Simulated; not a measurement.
# Phonon-limited resistivity of CoAg in the L10 ordering, part 2 of 4

Each step names its level of theory.

So far. Step 2 (Relaxing cell and atoms): The largest force is now zero by symmetry and the largest stress component 0.046 GPa. Step 3 (Tight relaxation): The largest force is now zero by symmetry and the largest stress component 0.0092 GPa, small enough for phonons.

The structure was built from a prototype and need not be the compound's stable phase.

**4. Phonons: q 2×2×1, k 6×6×4**

Level of this step: DFT PBEsol, scalar-relativistic, plane waves, PAW.

Before any scattering is computed, the phonons show whether the structure is a minimum.

input.yaml reads:

```yaml
crystal:
  lattice:
    - [2.6379570869, 0.0, 0.0]
    - [0.0, 2.6379570869, 0.0]
    - [0.0, 0.0, 3.9367759495]
  atoms:
    - { symbol: Ag, position: [0.0, 0.0, 0.0] }
    - { symbol: Co, position: [0.5, 0.5, 0.5], spin: 1.97 }
kpoints:
  mp_grid: { grid: [6, 6, 4] }
hamiltonian:
  xc: pbesol
scf:
  occupations: { method: gaussian, width: 0.15 }
output:
  eigenvalues: true
  populations: true
magnetization:
  spin_polarized: true
phonons:
  method: dfpt
  qmesh: [2, 2, 1]
  temperatures: { t_max: 1000, t_step: 50 }
  qpath:
    path:
      - [[0.0, 0.0, 0.0], [0.0, 0.5, 0.0], [0.5, 0.5, 0.0], [0.0, 0.0, 0.0], [0.0, 0.0, 0.5], [0.0, 0.5, 0.5], [0.5, 0.5, 0.5], [0.0, 0.0, 0.5]]
      - [[0.0, 0.5, 0.0], [0.0, 0.5, 0.5]]
      - [[0.5, 0.5, 0.0], [0.5, 0.5, 0.5]]
    npoints: 10
```

Run with:

```bash
$ dft run input.yaml --threads 4 --pin off --max-ram 8192MiB --backend cpu --events-out ev --progress --plain --runs-dir out
```

Numbers of over 12 decimals in the logs are rounded to 6 here.

What it wrote:

```text
[...]
Crystal: 2 atoms, lattice volume = 27.395 Å³
Basis set: ecut = 420 eV, 529 PW (Γ), exchange–correlation on 36×36×54 points (8 copies of the dense FFT grid, shifted against one another)
Bands: 23, of which v1, the nominal top of the filled ones, is band 18 counted from 1 (17 counted from 0)
Symmetry: 16 space group operations
[...]
k-points: 30 of 144
[...]
Starting moments: Σ|m| = 1.97 μB on 1 of 2 sites
[...]
SCF 1 converged in 12 iterations: F = -12614.266634 eV  dr2 = 1.36e-9
[...]
a single point of the input's cell can leave the moments in the input for a lower state (scf.lower_state_search): this run first made a single point of its cell. This run's own SCFs start from the density of the state that the single point found, with the moments in the input. The single point stayed on the moments in the input.
[...]
Stability of the state it starts from, as read at its close in the collinear treatment: not read negative (Ritz values of 1 − χ₀K, real part plus size of imaginary part, from 0.75 to 0.86, by its mixing steps under the symmetry group of the SCF that read it); its run was given moments
[...]
SCF iter   6: F=-12614.266634 eV  HF=-12614.266634 eV  |F-HF|=5.46e-12  |Δ(HF+E_count)|=    0.00e0  Δρ=1.62e-7 (↑5.33e-8 ↓1.62e-7)  dr2=5.83e-12  dr2_m=2.33e-12  M=1.671 μB ∫|m|=1.887 μB  ethr=1.00e-12  ⟨swp⟩=3.4  Hψ=5121  notcnv=0
SCF 2 converged in 6 iterations: F = -12614.266634 eV  dr2 = 5.83e-12
phonons: the bands overlap, so this run is a metal and interpolates without the dipole-dipole term. If the crystal is really an insulator or semiconductor, its LO-TO splitting is missing
NSCF: frozen V_eff on 30 k-points
WARN: eigensolver did not converge in 4 slots of this pass, the one above among them; of largest residual over every band (σ=↓ k=20): 1 band(s) unlocked (lowest unlocked band 22, counted from 0; max residual 3.29e-2 eV among the unlocked bands, 3.29e-2 eV over every band); of lowest unlocked band (σ=↑ k=11): band 22
[...]
DFPT response loops at q = (0, 0, 0) (fractional): preconditioner auto → Kerker (q_TF=auto, 2.855 Å⁻¹) (partly filled bands, converged f_vac=0.000); β = 1.00, the filter's whole step (`scf.mixing.beta` (0.30) is not read by the response loops under this deck's `scf.mixing.preconditioner`; to damp them name `kerker` or `kerker_dos`, under which they read `scf.mixing.beta`, and type it under 1.00, their step now; both keys bind the ground state too); Broyden in place of MSR1
[...]
SCF converged after 6 iterations
Magnetization: 1.6707 μB (18.8353 up, 17.1647 down)
Absolute magnetization: 1.8901 μB (∫|ρ↑−ρ↓|, with the PAW one-centre terms)
[...]
Per-site moments (μB) at R_I (Å): [(0.019359, 1.088157), (1.728380, 1.088157)]
Free energy (F): -12614.266634 eV
[...]
Internal energy: -12614.234219 eV  (E = F + TS)
E sigma→0 (E₀):  -12614.250427 eV
Entropy (-TS):   -0.032415 eV (-16.208 meV/atom)
Fermi energy:    18.334950 eV
[...]
--- Band table (eV; the first three rows and the last of 60) ---
  k-point 0 ↑: bands = [... 14 lower, 15.3251, 16.1298, 16.8888, 17.0020, 17.0020, 19.3151, 25.4620, 31.1651, ... 1 higher]
  k-point 1 ↑: bands = [... 14 lower, 15.2206, 15.6907, 16.7488, 16.7488, 16.8577, 17.0691, 28.9235, 32.2704, ... 1 higher]
  k-point 2 ↑: bands = [... 14 lower, 15.0598, 15.1133, 16.1936, 16.4795, 16.4795, 16.8257, 33.4842, 35.0539, ... 1 higher]
  k-point 29 ↓: bands = [... 14 lower, 16.7504, 16.7504, 18.1131, 19.2291, 25.2293, 25.2293, 25.3070, 25.3070, ... 1 higher]
--- Phonons (Γ-DFPT): 4 representative perturbations + reference (Σ response iterations 12) ---
  ASR residual: 1.035e-4 → 0.000e0 eV/Å²; symmetrization residual: 2.630e-5 eV/Å²
  ASR residual per site (eV/Å²): 7.26e-5 1.03e-4
  Γ frequencies (cm⁻¹): 0.00 0.00 0.00 151.58 151.58 229.83
--- Phonons (arbitrary-q DFPT): 3 irreducible q on the 2×2×1 mesh ---
  q = [0.0000, 0.0000, 0.0000] (star 1, of the zone-centre solve; hermiticity 7.11e-6, symmetrization 4.36e-12): -0.00 -0.00 -0.00 151.58 151.58 229.83
  q = [0.0000, -0.5000, 0.0000] (star 2, 6 solved perturbations on 48 of 144 k-point pairs; hermiticity 2.62e-13, symmetrization 1.55e-14): 80.63 119.39 123.81 128.82 198.81 243.96
  q = [-0.5000, -0.5000, 0.0000] (star 1, 4 solved perturbations in 156 linear systems a pass and spin channel, the states on 48 of 144 k-point pairs; hermiticity 2.06e-6, symmetrization 4.74e-13): 69.94 69.94 112.14 207.84 238.38 238.38
  sum rule: each row above includes the acoustic sum rule's correction from the zone centre's row sums; it moved no ω² by more than (0.69 cm⁻¹)²
  mesh force constants: q→R imaginary residual 3.04e-47; ASR residual 1.035e-4 → 0.000e0 eV/Å²; symmetrization residual 5.329e-15 eV/Å²
  interpolated dispersion: 93 rows × 6 modes
  density of states and harmonic sums: on the 24×24×16 q-mesh, interpolated from the force constants of a 2×2×1 supercell (no non-analytic term)
  largest difference from the sums on the solved wave vectors: F 1.24e-1 eV, S 1.89e-4 and C_V 6.46e-5 eV/K
  zero-point energy: 0.054564 eV/cell   skipped modes (ω ≤ 0): 3   left out of the sums: 5.43e-5 of the cell's modes: C_V's classical limit lies that fraction below 3 k_B per atom; for a crystal, a wire or a layer, F and S can be off by more, and a phonons.interpolated_qmesh denser along its periods is the remedy for the sampling
--- Löwdin populations: 2 sites ---
  site symbol       q [e]    m [muB]
     0     Ag     18.7736     0.0328
     1     Co     16.8073     1.7195
  spilling = 0.011642 (of n_electrons = 36.000000)
```

It took 20 s on 4 threads of Arm Neoverse V2, shared host; peak memory 0.57 GiB; 75 s of CPU time.

Numbers from this step:

```
magnetization                                                                  : 1.671 μB
absolute magnetization                                                         : 1.890 μB
site moments                                                                   : 0.01936, 1.728 μB
zero point energy                                                              : 0.05456 eV/cell
share of imaginary modes in the plain interpolation between solved wavevectors : 0
highest frequency, solved or plainly interpolated                              : 244 cm⁻¹
Debye temperature (second moment)                                              : 289 K
```

Solved on the 2×2×1 mesh alone; all other wavevectors are interpolated, and an axis with one point has no dispersion of its own. Phonon branches along the path, in cm⁻¹:

```csv
point,branch 1,branch 2,branch 3,branch 4,branch 5,branch 6
Γ,0,0,0,152,152,230
X,81,119,124,129,199,244
M,70,70,112,208,238,238
Γ,0,0,0,152,152,230
Z,90,90,122,122,137,185
R,81,119,124,129,199,244
A,88,88,112,208,232,232
Z,90,90,122,122,137,185
jump to X,81,119,124,129,199,244
R,81,119,124,129,199,244
jump to M,70,70,112,208,238,238
A,88,88,112,208,232,232
```

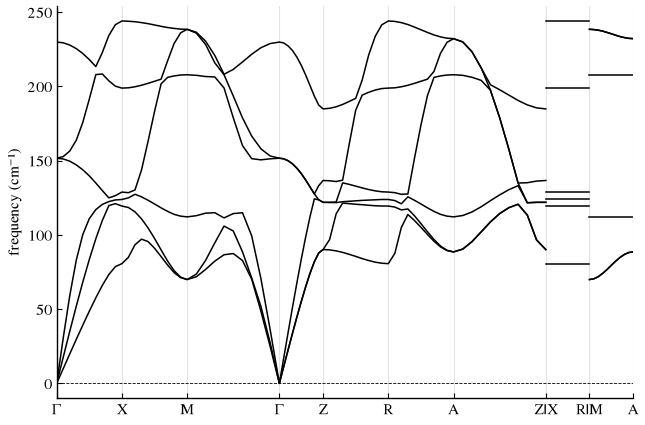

Phonon branches along the path.

Lowest modes at the softest wavevector of the mesh. The modes at q = (0.500, 0.500, 0.000) (shares of kinetic energy by element, %):

```csv
mode,frequency (cm⁻¹),Ag %,Co %
1,69.9,6,94
2,69.9,6,94
3,112.1,100,0
4,207.8,0,100
5,238.4,94,6
6,238.4,94,6
```

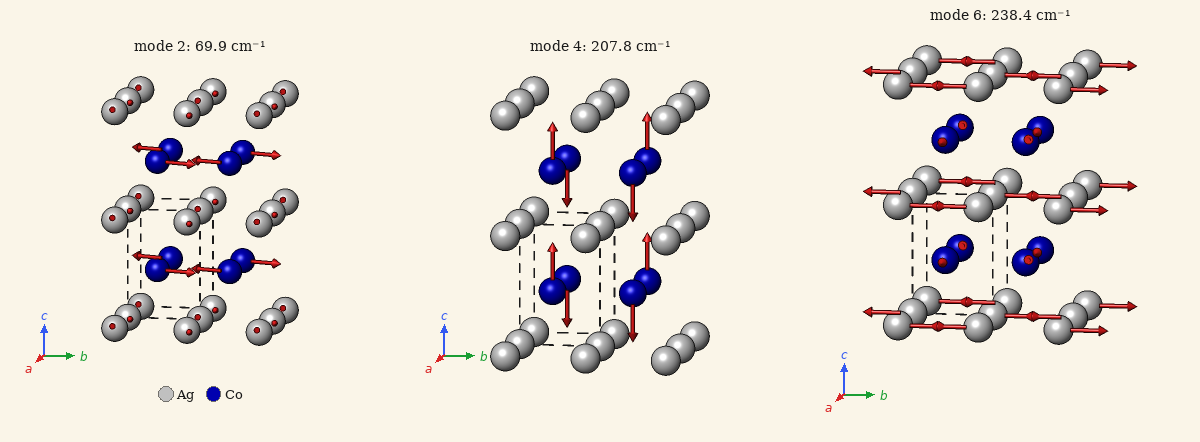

Displacement patterns of modes 2, 4 and 6 at q = (0.500, 0.500, 0.000); arrows are exaggerated. 2×2×2 cells are drawn. Some periodic images of atoms are drawn too.

Among the solved wavevectors the lowest mode, translations apart, is 69.9 cm⁻¹, so these are real on this k mesh.

(Part 2 of 4 ends here.)

[Logs are printed without paths, hosts, clocks, repeated set-up lines and the standing remarks that a program may print on its own settings, such as how far it seeks lower states.]

[Hosts, paths, dates, database ids (printed as entryN), source tags and the programs' standing remarks are cut or masked in the printed files.]
